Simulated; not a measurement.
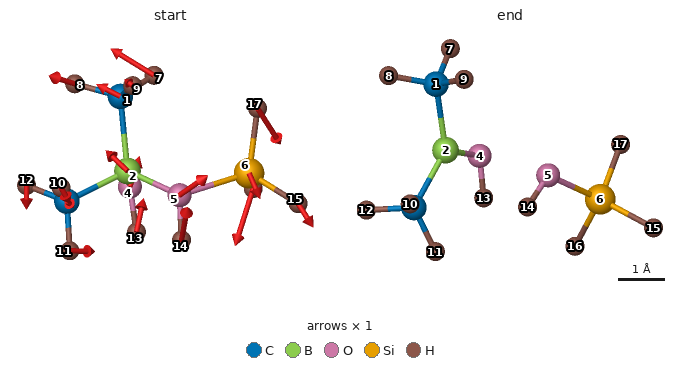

The structure of C2H11BO2Si (coarse preliminary run) before (left) and after (right) a relaxation, at one scale. The red arrows give the displacements, at their true length.

Style: ball-and-stick. Shown face on.

The start comes from a force field.

The calculation used RKS PBE-D4/def2-SVP. Set-up: force threshold 0.03 eV/Å; at most 200 steps.

### Summarise the run.

The largest move after the best rigid fit is that of an H atom, 1.44 Å. By element the largest moves are H 1.44 Å, O 0.92 Å, B 0.75 Å, Si 0.63 Å, C 0.60 Å. Near-neighbour distances that change, for instance: B–O 1.486 → 2.847 Å, B–Si 2.691 → 3.626 Å, B–C 1.669 → 1.578 Å, H–Si 1.451 → 1.508 Å. Bonds break, among them: B–O (1.49 → 2.85 Å). Bond angles that change, for instance: C–B–C 106.9° → 122.3°, C–B–O 105.6° → 120.7°, Si–O–H 101.3° → 115.5°. The energy falls by 155.1 kJ/mol in 37 accepted moves (43 points after the start). The largest force component goes from 3.3 to 0.022 eV/Å. The line search rejected the trial steps at points 7, 10, 30, 36, 38, 39 of the run, counted from 0. The forces were under the threshold at step 35 (counted from 0), but the run went on from there.

The run behind this (17 atoms in its input) took 69 s of wall time on 4 threads of Arm Neoverse V2. Command: `dft run in.yaml --threads 4 --pin off --events-out ev --progress --plain --max-ram 11315MiB`. The host was shared, and the program was a development build.
